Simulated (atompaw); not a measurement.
# Pseudopotential generation, with input and output: Ba

Barium (Ba, Z = 56), core [Kr] 4d10, reference valence 5s2 5p6 5d0 6s1 6p0 (an ion of charge +1), valence charge 10. Level asked for: PAW (atompaw) potential, PBE, non-relativistic, made with atompaw 4.2.0.5.

## Input
```
Ba 56
GGA-PBE loggrid 2001 logderivrange -5 5 251
6 6 5 0 0 0
6 0 1
6 1 0
5 2 0
0 0 0
c
c
c
c
v
v
c
c
c
v
v
c
c
v
2
2.85 2.80 2.15 2.40
n
n
y
4.3
n
custom rrkj gramschmidtortho sinc
3 0 ultrasoft
2.85
2.85
2.85
2.85
2.85
2.75
```

The lines that ask for output files, and the closing END, are left off the end of the input.

Hardware: 1 CPU thread, shared host.

Launched with:
```bash
atompaw < Ba.input > Ba.log
```

## Output
```
 Completed calculations for Ba (AE)

 Exchange-correlation type: GGA, Perdew-Burke-Ernzerhof

 Radial integration grid is logarithmic
 r0 =   1.1975110E-04 h =   6.7060616E-03   n =      2001 rmax =   8.0000000E+01

 Non-relativistic calculation

 AEatom converged in  26 iterations
   nz     =  56.00
   delta  =       1.630044630164E-17

 All Electron Orbital energies:
  n  l      occupancy      energy
  1  0      2.0000000E+00 -2.6145115E+03
  2  0      2.0000000E+00 -4.0241385E+02
  3  0      2.0000000E+00 -8.5216795E+01
  4  0      2.0000000E+00 -1.6973327E+01
  5  0      2.0000000E+00 -2.7115287E+00
  6  0      1.0000000E+00 -5.3928748E-01
  2  1      6.0000000E+00 -3.7972744E+02
  3  1      6.0000000E+00 -7.5514536E+01
  4  1      6.0000000E+00 -1.3431369E+01
  5  1      6.0000000E+00 -1.7938650E+00
  6  1      0.0000000E+00 -3.7109535E-01
  3  2      1.0000000E+01 -5.7458583E+01
  4  2      1.0000000E+01 -7.2739034E+00
  5  2      0.0000000E+00 -5.6060904E-01

 Total energy
   Total                    :   -15771.08048683573361

 ---
 Completed calculations for Ba (SC)

 Exchange-correlation type: GGA, Perdew-Burke-Ernzerhof

 Radial integration grid is logarithmic
 r0 =   1.1975110E-04 h =   6.7060616E-03   n =      2001 rmax =   8.0000000E+01

 Non-relativistic calculation

 SCatom converged in   1 iterations
   nz     =  56.00
   delta  =       8.339282792442E-19

 Valence Electron Orbital energies:
  n  l      occupancy      energy
   5  0      2.0000000E+00 -2.7115287E+00
   6  0      1.0000000E+00 -5.3928748E-01
   5  1      6.0000000E+00 -1.7938650E+00
   6  1      0.0000000E+00 -3.7109535E-01
   5  2      0.0000000E+00 -5.6060904E-01

 Total energy
   Total                    :   -15771.08048683555171
   Valence                  :     -422.50010864435507

 PAW parameters:
       lmax =            2
         rc =    2.8550048942106190
        irc =         1504
   rc_shape =    2.8169672634317733
    rc_vloc =    2.1541696227050999
    rc_core =    2.4143120007413521
   Vloc: Non norm-conserving form with l= 3;e=   0.0000E+00
   Projector type: RRKJ pseudization + Gram-Schmidt ortho.
   Sinc^2 compensation charge shape zeroed at   2.8170E+00

 Number of basis functions     6
 No.   n  nodes  l      Energy         Cp coeff         Occ
  1    5    4    0   -0.2711529E+01  0.1000000E+01  0.2000000E+01
  2    6    5    0   -0.5392875E+00  0.4980353E-01  0.1000000E+01
  3    5    3    1   -0.1793865E+01  0.1000000E+01  0.6000000E+01
  4    6    4    1   -0.3710954E+00  0.4267190E-01  0.0000000E+00
  5    5    2    2   -0.5606090E+00  0.1000000E+01  0.0000000E+00
  6  999    3    2    0.4300000E+01  0.1303475E+00  0.0000000E+00

 Eigenvalues of overlap operator (in the basis of projectors):
    1       -9.26854795E-01
    2       -6.77066883E-02
    3        6.16365245E-02
    4        2.86760350E+00
    5        1.99550455E+01
    6        2.71809582E+01

The overlap operator has at least one negative eigenvalue!
It might be not positive definite...
Program is stopping.
This probably means that your projectors are too similar
or that your PAW basis is incomplete.
Advice: try to change your input parameters (f.i. : reference energies).
```

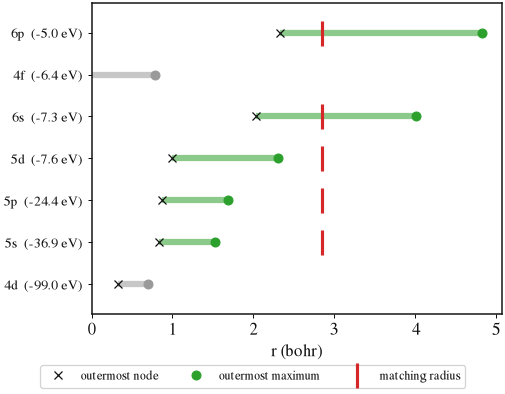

*Outer shells of the all-electron reference atom: each bar runs from the outermost node (or the nucleus) to the outermost maximum of u(r); the tick is the radius chosen for the pseudo-wave. Shells without a tick have no pseudo-wave of their own. Levels, nodes and maxima are from ld1.x, non-relativistic.*

- Radii against the shells: 5s: 2.85 bohr, outside the maximum; 5p: 2.85 bohr, outside the maximum; 5d: 2.85 bohr, outside the maximum; 6s: 2.85 bohr, between node and maximum; 6p: 2.85 bohr, between node and maximum.

## What the run reported

```tsv
quantity	value
outcome	ended with an error
```

## Diagnosis

The generator stopped with the message “atompaw: The overlap operator has at least one negative eigenvalue!”. In words: the overlap operator built from these waves and projectors is not positive definite.

Cost: the atompaw run behind this lasted 0.29 s of wall time on one thread (processor not recorded).
